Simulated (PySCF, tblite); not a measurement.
# C₆H₆BrFO: geometry, infrared bands and NMR shifts

Wanted: the infrared bands and NMR shifts of C₆H₆BrFO (`FC/C(Br)=C1/C=CCO1`), by calculation.

Computed with tblite 0.8.0 and PySCF 2.14.0, with density-fitted response routines of our own, on a single molecule in the gas phase. Atoms count from 0, in the outputs and in this text.

## (1) The starting structure

15 atoms, charge 0, multiplicity 1; geometry from: force field or distance geometry start.

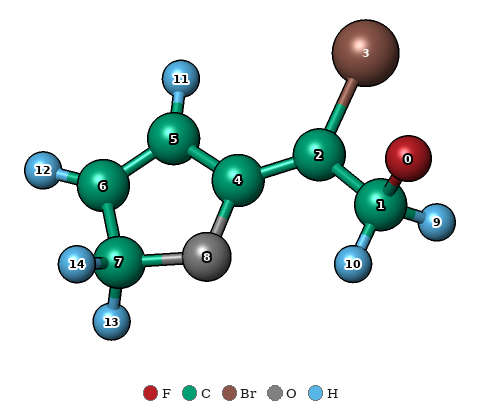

As it starts; fluorine red, carbon teal, bromine brown, oxygen grey, hydrogen blue, atoms numbered; sticks join atoms by distance.

## (2) Relaxing the molecule with GFN2-xTB

Job settings and geometry (Å):

```
{"job": {"kind": "relax", "xc": "GFN2-xTB", "basis": "xTB"}, "charge": 0, "multiplicity": 1}
F      3.255600     0.093700     1.090900
C      2.453800    -0.318100     0.050500
C      1.323900     0.619100    -0.161900
Br     1.861200     2.373700    -0.613900
C      0.026400     0.245900    -0.069800
C     -1.148700     1.051800    -0.275000
C     -2.216500     0.293500    -0.089300
C     -1.777900    -1.081600     0.254800
O     -0.335200    -1.064600     0.232900
H      3.083700    -0.390600    -0.829200
H      2.127000    -1.338800     0.301900
H     -1.157700     2.098600    -0.522500
H     -3.248700     0.615500    -0.150100
H     -2.129200    -1.813900    -0.491700
H     -2.122400    -1.376200     1.250500
```

Run with:

```console
> OMP_NUM_THREADS=1 python probes_run.py task.json out
```

One launch serves the whole session: the jobs run in the order shown.

Log:

```text
step      E/eV     max force
  0    -782.26762    1.425
  1    -782.30704    0.669
  2    -782.32504    0.428
  3    -782.33714    0.278
  4    -782.34542    0.219
  5    -782.34861    0.158
  6    -782.35142    0.117
  7    -782.35288    0.097
  8    -782.35365    0.087
  9    -782.35424    0.065
 10    -782.35481    0.052
 11    -782.35531    0.057
 12    -782.35570    0.050
 13    -782.35599    0.040
 14    -782.35623    0.036
 15    -782.35645    0.037
 16    -782.35669    0.037
 17    -782.35694    0.042
 18    -782.35722    0.037
 19    -782.35748    0.045
 20    -782.35774    0.044
 21    -782.35804    0.071
 22    -782.35848    0.096
 23    -782.35907    0.096
 24    -782.35973    0.089
 25    -782.36034    0.067
 26    -782.36089    0.078
 27    -782.36149    0.094
 28    -782.36225    0.096
 29    -782.36308    0.089
 30    -782.36383    0.070
 31    -782.36444    0.063
 32    -782.36493    0.065
 33    -782.36528    0.057
 34    -782.36547    0.052
 35    -782.36571    0.036
 36    -782.36594    0.031
 37    -782.36627    0.060
 38    -782.36682    0.089
 39    -782.36765    0.104
 40    -782.36859    0.088
 41    -782.36937    0.066
 42    -782.36989    0.074
 43    -782.37013    0.103
 44    -782.37085    0.047
 45    -782.37127    0.044
 46    -782.37168    0.049
 47    -782.37197    0.052
 48    -782.37236    0.053
 49    -782.37273    0.050
 50    -782.37300    0.041
 51    -782.37311    0.034
 52    -782.37325    0.029
 53    -782.37335    0.028
 54    -782.37344    0.024
 55    -782.37350    0.029
 56    -782.37357    0.026
 57    -782.37364    0.021
 58    -782.37371    0.017
 59    -782.37376    0.016
 60    -782.37379    0.012
 61    -782.37381    0.011
 62    -782.37383    0.010
 63    -782.37385    0.010
 64    -782.37388    0.012
 65    -782.37391    0.013
 66    -782.37394    0.012
 67    -782.37396    0.009
```

Hardware: 1 thread of Arm Neoverse N1, shared host.

The steps of the relaxation: (not every step is listed)

| step | energy from step 0 (eV) | largest force (eV/Å) |
| --- | --- | --- |
| 0 | 0.0000 | 1.4250 |
| 1 | -0.0394 | 0.6691 |
| 2 | -0.0574 | 0.4278 |
| 3 | -0.0695 | 0.2780 |
| 4 | -0.0778 | 0.2190 |
| 5 | -0.0810 | 0.1577 |
| 6 | -0.0838 | 0.1167 |
| 7 | -0.0853 | 0.0974 |
| 8 | -0.0860 | 0.0872 |
| 13 | -0.0884 | 0.0400 |
| 18 | -0.0896 | 0.0372 |
| 23 | -0.0915 | 0.0960 |
| 28 | -0.0946 | 0.0961 |
| 33 | -0.0977 | 0.0572 |
| 38 | -0.0992 | 0.0891 |
| 43 | -0.1025 | 0.1034 |
| 48 | -0.1047 | 0.0527 |
| 53 | -0.1057 | 0.0276 |
| 58 | -0.1061 | 0.0168 |
| 62 | -0.1062 | 0.0103 |
| 63 | -0.1062 | 0.0102 |
| 64 | -0.1063 | 0.0118 |
| 65 | -0.1063 | 0.0127 |
| 66 | -0.1063 | 0.0116 |
| 67 | -0.1063 | 0.0094 |

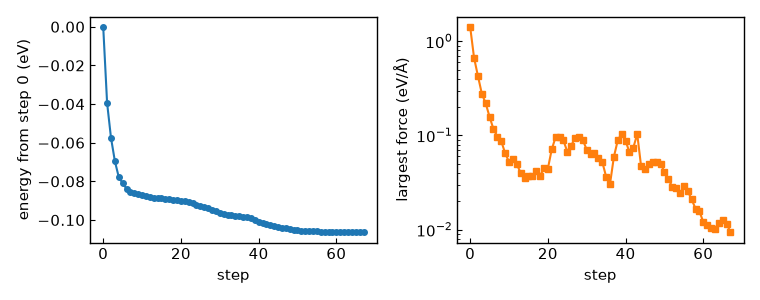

Energy and largest force along the relaxation.

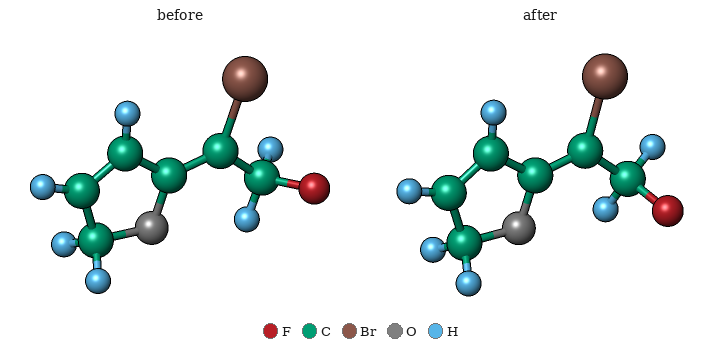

The geometry before (left) and after (right).

Close pairs (by a distance rule), those that changed most:

| bond | before (Å) | after (Å) | change (Å) |
| --- | --- | --- | --- |
| C4–O8 | 1.393 | 1.363 | -0.030 |
| C7–O8 | 1.443 | 1.419 | -0.024 |
| C4–C5 | 1.440 | 1.452 | +0.012 |
| C6–H12 | 1.083 | 1.072 | -0.011 |
| C1–H9 | 1.084 | 1.095 | +0.010 |
| C5–C6 | 1.323 | 1.333 | +0.010 |
| C2–Br3 | 1.890 | 1.899 | +0.009 |
| C6–C7 | 1.484 | 1.493 | +0.009 |

The next job starts from the end point, and lists it.

## (3) Harmonic vibrations with GFN2-xTB

Job settings and geometry (Å):

```
{"job": {"kind": "ir", "xc": "GFN2-xTB", "basis": "xTB"}, "charge": 0, "multiplicity": 1}
F      2.879537    -0.251370     1.334620
C      2.463896    -0.336068     0.020319
C      1.332422     0.597092    -0.250929
Br     1.783171     2.361865    -0.788803
C      0.037746     0.265215    -0.102178
C     -1.150892     1.074687    -0.303120
C     -2.214253     0.310529    -0.056056
C     -1.749676    -1.056819     0.322175
O     -0.333150    -0.994534     0.263513
H      3.339359    -0.102359    -0.593843
H      2.142054    -1.371662    -0.133327
H     -1.124012     2.105335    -0.597151
H     -3.251857     0.576481    -0.103925
H     -2.105624    -1.829804    -0.370958
H     -2.053135    -1.340597     1.337752
```

Log:

```text
mode    cm-1     km/mol
  1      36.3      3.64
  2     103.0      1.59
  3     120.7      0.44
  4     136.0      1.36
  5     201.0      6.33
  6     257.6      1.83
  7     316.7      8.27
  8     327.6      6.68
  9     438.2      3.66
 10     575.9      3.77
 11     608.5     15.06
 12     718.2      2.46
 13     773.5     21.17
 14     777.5      1.26
 15     861.8      0.61
 16     896.1     18.63
 17     969.8      2.72
 18     976.4     19.10
 19     980.2     74.32
 20    1005.2     21.99
 21    1067.1     63.97
 22    1092.5     43.38
 23    1111.7      2.27
 24    1125.3      1.15
 25    1183.7     39.11
 26    1219.9     25.34
 27    1282.2      0.85
 28    1288.0     36.55
 29    1310.8     10.58
 30    1417.9      6.14
 31    1441.9      8.18
 32    1623.2     21.10
 33    1662.0     32.61
 34    2883.9     16.71
 35    2919.4     42.18
 36    2950.2     11.49
 37    2956.0     18.72
 38    3162.8      5.05
 39    3178.4      7.25
```

Which atoms move in the most intense modes:

| cm⁻¹ | km/mol | atoms |
| --- | --- | --- |
| 980 | 74.3 | C1 50 %, F0 34 % |
| 1067 | 64.0 | H11 27 %, C2 20 %, H12 11 %, C1 11 % |
| 1092 | 43.4 | H12 28 %, C7 22 %, O8 21 %, H11 16 % |
| 1184 | 39.1 | C4 32 %, H11 17 % |
| 1220 | 25.3 | H10 47 %, H9 44 % |
| 1288 | 36.5 | C4 28 %, C5 18 %, H13 10 %, H14 10 % |
| 1662 | 32.6 | C4 51 %, C2 40 % |
| 2919 | 42.2 | H14 53 %, H13 43 % |

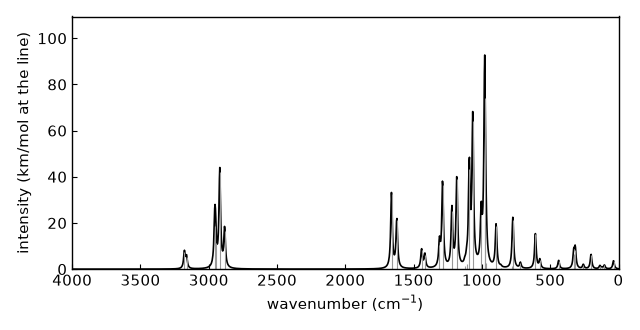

The infrared spectrum from these modes, unscaled. Lines are broadened to a width of 14 cm⁻¹ (Lorentzian).

## (4) Nuclear shieldings: PBE0/pcSseg-1

Settings changed since step 3:

```diff
@@ -1,2 +1,2 @@
-{"job": {"kind": "ir", "xc": "GFN2-xTB", "basis": "xTB"}, "charge": 0, "multiplicity": 1}
+{"job": {"kind": "nmr", "xc": "PBE0", "basis": "pcSseg-1"}, "charge": 0, "multiplicity": 1}
 F      2.879537    -0.251370     1.334620
```

Method: GIAO PBE0/pcSseg-1 NMR shielding, non-relativistic, gas phase.

Log:

```text
coarse grid: 63728 points
cycle   1  E = -2980.2715995178  dE =  3.234e-01  |g| = 9.369e-01  |ddm| = 3.947e+00
cycle   2  E = -2980.2006993253  dE =  7.090e-02  |g| = 1.008e+00  |ddm| = 1.319e+00
cycle   3  E = -2980.3407531105  dE = -1.401e-01  |g| = 2.771e-01  |ddm| = 9.848e-01
cycle   4  E = -2980.3524497277  dE = -1.170e-02  |g| = 9.350e-02  |ddm| = 2.637e-01
cycle   5  E = -2980.3541484967  dE = -1.699e-03  |g| = 2.879e-02  |ddm| = 1.022e-01
cycle   6  E = -2980.3543344712  dE = -1.860e-04  |g| = 7.106e-03  |ddm| = 3.008e-02
cycle   7  E = -2980.3543456094  dE = -1.114e-05  |g| = 2.264e-03  |ddm| = 8.523e-03
cycle   8  E = -2980.3543465217  dE = -9.123e-07  |g| = 7.120e-04  |ddm| = 2.241e-03
final grid: 135368 points
cycle   9  E = -2980.3543227628  dE =  1.246e-07  |g| = 1.095e-03  |ddm| = 2.418e-03
cycle  10  E = -2980.3543222775  dE =  4.853e-07  |g| = 1.813e-03  |ddm| = 2.695e-03
cycle  11  E = -2980.3543230258  dE = -7.482e-07  |g| = 1.441e-04  |ddm| = 1.699e-03
cycle  12  E = -2980.3543230305  dE = -4.735e-09  |g| = 1.727e-05  |ddm| = 1.366e-04
cycle  13  E = -2980.3543230305  dE = -4.002e-11  |g| = 8.179e-06  |ddm| = 2.154e-05
converged SCF energy = -2980.3543230305

GIAO shielding tensors (ppm)
atom      isotropic    diamagn.    paramagn.     s11        s22        s33       span
  0 F      395.856     471.150     -75.294    341.195    393.979    452.394    111.199
  1 C      100.818     236.199    -135.381     70.350     90.269    141.833     71.483
  2 C       76.102     253.327    -177.225     10.233    104.685    113.387    103.154
  3 Br    2132.086    3122.320    -990.233   1662.198   1832.494   2901.567   1239.369
  4 C       14.075     251.469    -237.393    -67.060     41.493     67.793    134.854
  5 C       52.198     251.863    -199.665    -53.033     66.171    143.455    196.488
  6 C       41.332     258.616    -217.284    -66.952     46.694    144.254    211.206
  7 C      103.192     242.815    -139.623     67.863     94.065    147.649     79.785
  8 O      190.106     398.719    -208.613     91.208    231.151    247.959    156.751
  9 H       26.712      27.040      -0.328     22.320     27.970     29.846      7.526
 10 H       25.798      27.949      -2.151     22.266     26.390     28.738      6.472
 11 H       24.673      31.383      -6.710     21.197     22.334     30.487      9.290
 12 H       25.026      30.180      -5.154     23.704     24.423     26.951      3.247
 13 H       26.335      27.494      -1.159     22.006     24.957     32.040     10.034
 14 H       26.272      27.505      -1.233     21.916     24.957     31.941     10.025
```

It took 96 s on 1 thread of Arm Neoverse N1, shared host; peak memory 1 GiB.

The references, computed at this level on geometries of the same kind, shield at (ppm): ¹H TMS 31.72, ¹³C TMS 186.9, ¹⁹F CFCl3 170.9, ¹⁷O H2O 336.1, ⁷⁹Br HBr 2622. Their shielding less the atom's gives the shift. The references are single molecules in the gas phase, so shifts against H2O, NH3, PH3, H3PO4 or CFCl3 are not on the usual liquid scales and can be off by tens of ppm. Atoms listed in one row are averaged.

| atoms | environment | σ (ppm) | δ (ppm) | δ scaled to CDCl3 |
| --- | --- | --- | --- | --- |
| C4 | alkene carbon bearing oxygen | 14.1 | 172.8 | 166.8 |
| C6 | alkene CH | 41.3 | 145.6 | 140.2 |
| C5 | alkene CH | 52.2 | 134.7 | 129.6 |
| C2 | β carbon of an enol-ether or enamine type C=C | 76.1 | 110.8 | 91.4 |
| C1 | allylic sp3 CH2 bonded to F | 100.8 | 86.1 | 82.1 |
| C7 | allylic sp3 CH2 bonded to O | 103.2 | 83.7 | 79.8 |
| H11 | hydrogen on an alkene CH | 24.67 | 7.04 | 6.75 |
| H12 | hydrogen on an alkene CH | 25.03 | 6.69 | 6.41 |
| H9, H10 | hydrogen on an allylic sp3 CH2 bonded to F | 26.25 | 5.46 | 5.25 |
| H13, H14 | hydrogen on an allylic sp3 CH2 bonded to O | 26.30 | 5.41 | 5.21 |
| F0 | fluorine on an sp3 carbon | 395.9 | -224.9 | – |
| Br3 | bromine bonded to C | 2132 | 490 | – |
| O8 | ether oxygen | 190.1 | 146.0 | – |

The scaled column applies a straight-line fit of computed shieldings to shifts measured in CDCl3, with any fitted terms for Cl, Br or S neighbours, and one for carbons that bear F (root-mean-square error 0.16 ppm for H, 1.9 ppm for C).

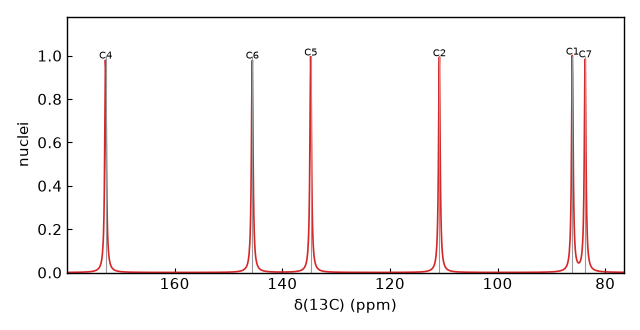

¹³C lines at the computed shifts, without couplings. Lines are broadened to a width of 0.36 ppm (Lorentzian).

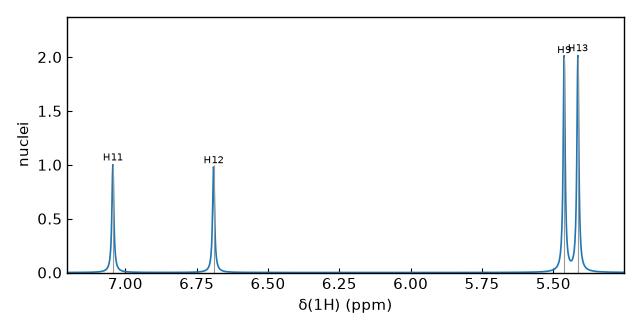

¹H lines at the computed shifts, without couplings. Lines are broadened to a width of 0.01 ppm (Lorentzian).

Charges from the same density, by scheme (e):

| atoms | Mulliken | IAO | Hirshfeld | ESP fit |
| --- | --- | --- | --- | --- |
| F0 | -0.34 | -0.33 | -0.14 | -0.23 |
| C1 | 0.34 | 0.03 | 0.01 | 0.21 |
| C2 | -0.43 | -0.17 | -0.06 | -0.52 |
| Br3 | -0.11 | 0.00 | -0.02 | -0.01 |
| C4 | 0.39 | 0.21 | 0.06 | 0.66 |
| C5 | -0.04 | -0.17 | -0.06 | -0.45 |
| C6 | -0.19 | -0.15 | -0.03 | -0.02 |
| C7 | 0.14 | -0.06 | 0.01 | -0.08 |
| O8 | -0.49 | -0.33 | -0.10 | -0.29 |

Hirshfeld charges:

F0 -0.14; C1 0.01; C2 -0.06; Br3 -0.02; C4 0.06; C5 -0.06; C6 -0.03; C7 0.01; O8 -0.10; H9 0.04; H10 0.04; H11 0.05; H12 0.07; H13 0.06; H14 0.06

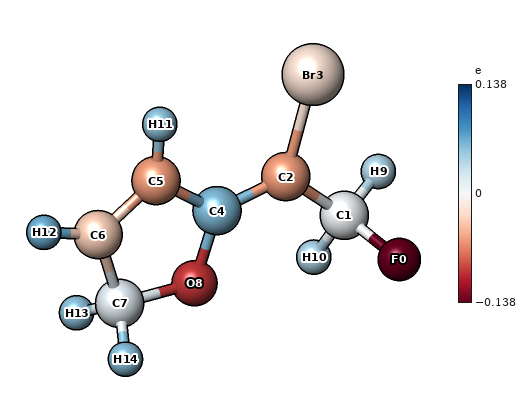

Hirshfeld charges, as colours on the atoms.

Mayer bond orders: F0–C1 0.91, C1–C2 1.07, C2–Br3 1.09, C2–C4 1.50, C4–C5 1.07, C5–C6 1.78, C6–C7 1.05, C7–O8 0.91, O8–C4 1.02.

Ring of atoms C4, C5, C6, C7, O8: NICS(0) -3.8, NICS(1) -3.8, NICS(1)zz -5.9 ppm (means of both faces).

Orbitals, density, ELF and potential are computed afterwards from the orbital file.

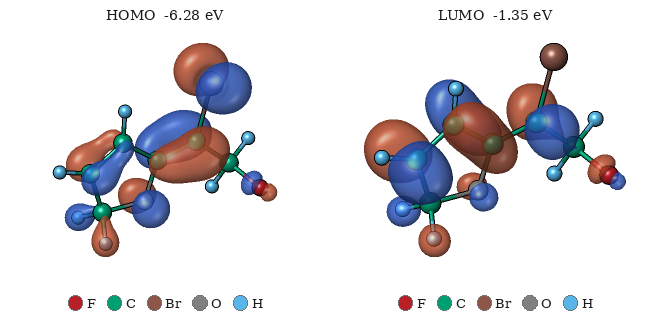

Frontier orbitals at PBE0/pcSseg-1; each surface holds 70 % of the orbital's density, blue and red mark the sign.

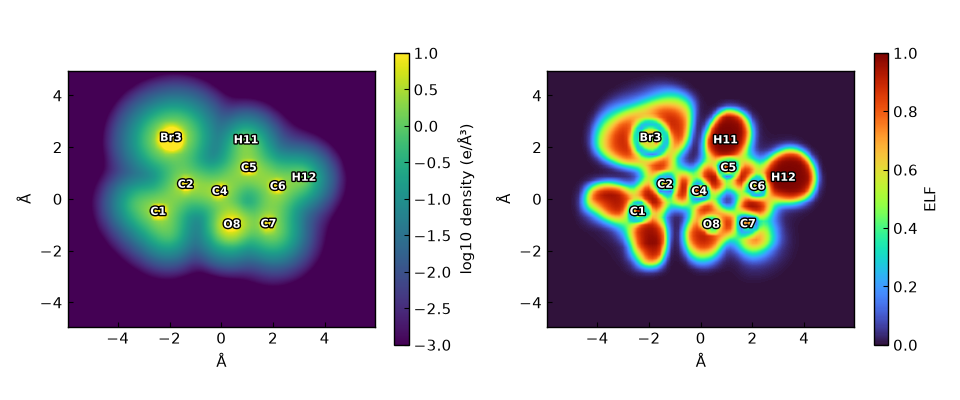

Density (left) and ELF (right) in a plane through or near 10 of the atoms.

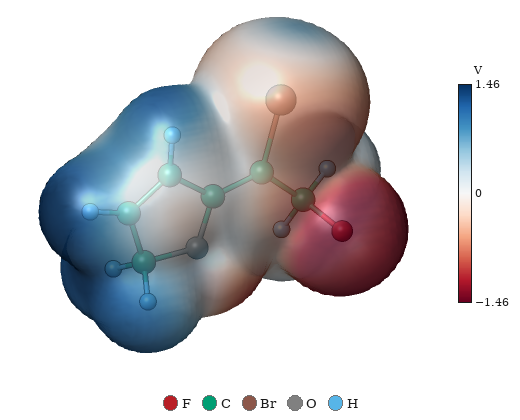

Electrostatic potential on the surface of density 0.002 e/bohr³; red is low, blue high. It runs from -1.39 V near F0 to 1.46 V near H12.

## (5) Results

| quantity | value |
| --- | --- |
| strongest single infrared mode (GFN2-xTB) | 980 cm⁻¹, 74 km/mol |
| zero-point energy (GFN2-xTB) | 65.7 kcal/mol |
| ¹³C shifts against TMS (PBE0/pcSseg-1) | 172.8, 145.6, 134.7, 110.8, 86.1, 83.7 ppm |
| ¹H shifts against TMS (PBE0/pcSseg-1, means over atoms taken as alike) | 7.04, 6.69, 5.46, 5.41 ppm |
| ¹⁹F shifts against CFCl3 (PBE0/pcSseg-1) | -224.9 ppm |
| ⁷⁹Br shifts against HBr (PBE0/pcSseg-1) | 490 ppm |
| ¹⁷O shifts against H2O (PBE0/pcSseg-1) | 146.0 ppm |
| surface potential, least and greatest | -1.39 V and 1.46 V |

The optimisation took 67 steps and gained 0.106 eV; among the close pairs (by a distance rule), C4–O8 changed most, from 1.393 to 1.363 Å. All 39 modes are real, so the xTB geometry is a minimum. GFN2-xTB is a fitted tight-binding method: band positions and strengths are rough. Its intensities can rank the bands wrongly. C2 stands next to heavy halogen, whose spin-orbit shielding this run leaves out, so the computed shift lies too far downfield, most of all for carbon beside Br or I. At PBE0/pcSseg-1: The widest tensor belongs to Br3: span 1239 ppm, with a paramagnetic part of -990 ppm. By nearest atom (PBE0/pcSseg-1), the HOMO sits on C2 29 %; Br3 24 % and the LUMO on C6 27 %; C2, C5 about 16 % each. Spin-orbit coupling is left out, which matters for shieldings and couplings at and beside the heavy atoms.
